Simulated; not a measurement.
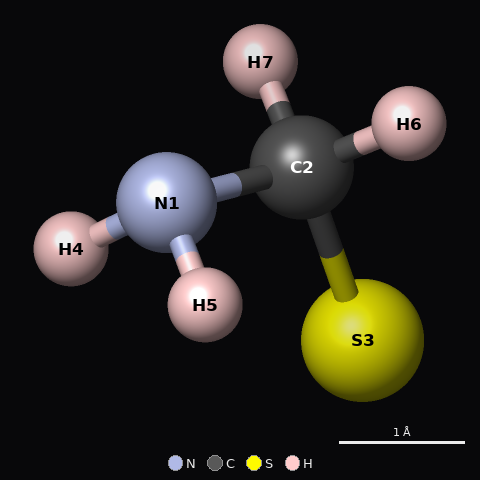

The atoms are numbered. The species has charge −1 and is a spin singlet. Computed geometry: PBE0-D4/def2-TZVPD optimisation. No frequency run is at hand to confirm it as a minimum.

What are the angles C2–N1–H4, H4–N1–H5, N1–C2–S3, N1–C2–H6, S3–C2–H6, H6–C2–H7?

| angle | degrees |
| --- | --- |
| C2–N1–H4 | 105.3 |
| H4–N1–H5 | 102.5 |
| N1–C2–S3 | 115.6 |
| N1–C2–H6 | 106.8 |
| S3–C2–H6 | 110.3 |
| H6–C2–H7 | 106.6 |

The PBE0-D4/def2-TZVPD relaxation behind this (7 atoms in its input) took 8 s (wall time) on 2 threads of Intel Xeon 6975P-C. The host was shared with other jobs. The program was a development build.
